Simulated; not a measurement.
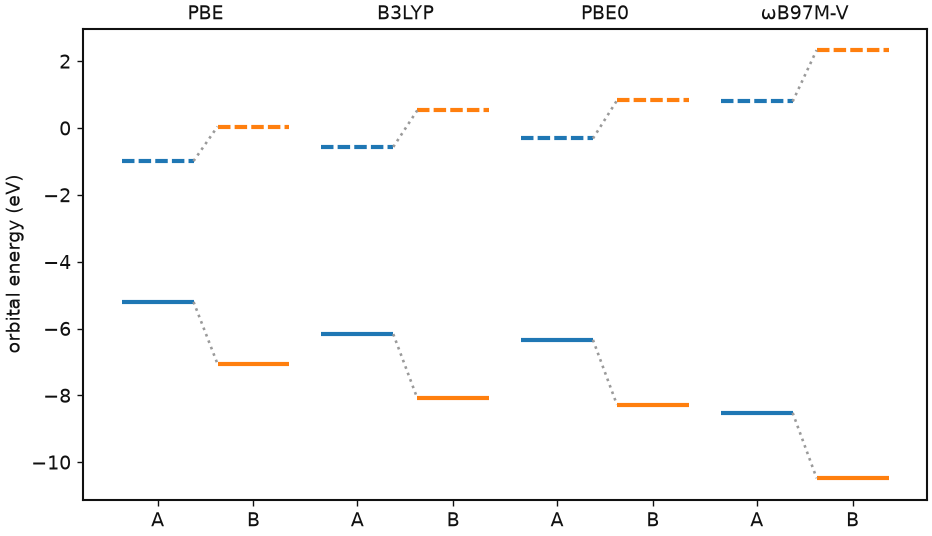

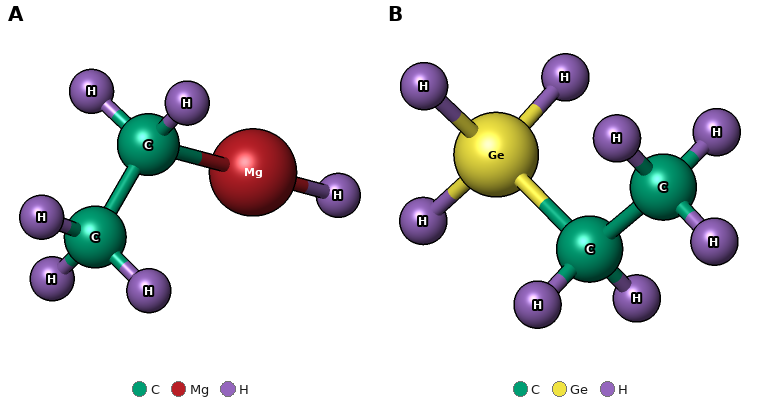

One change: A, C₂H₆Mg (SMILES C[CH2][MgH]), becomes B, C₂H₈Ge (SMILES C[CH2][GeH3]). MgH on C is replaced by GeH₃. HOMO (solid) and LUMO (dashed) computed in def2-TZVPP at PBE0-D4/def2-TZVP geometries, both minima by their frequencies, gas phase. Empty levels above zero depend strongly on the basis.

What does the change do to HOMO and LUMO?

PBE: the HOMO falls by 1.85 eV, the LUMO rises by 1.03 eV, and the separation goes from 4.22 to 7.10 eV. B3LYP: the HOMO falls by 1.92 eV, the LUMO rises by 1.09 eV, and the separation goes from 5.60 to 8.61 eV. PBE0: the HOMO falls by 1.94 eV, the LUMO rises by 1.14 eV, and the separation goes from 6.03 to 9.11 eV. ωB97M-V: the HOMO falls by 1.96 eV, the LUMO rises by 1.54 eV, and the separation goes from 9.32 to 12.81 eV.

Do the functionals agree on the effect?

They agree on the direction for both levels; the HOMO shift lies between −1.96 and −1.85 eV and the LUMO shift between 1.03 and 1.54 eV, while the separations themselves differ by up to 5.7 eV between functionals.
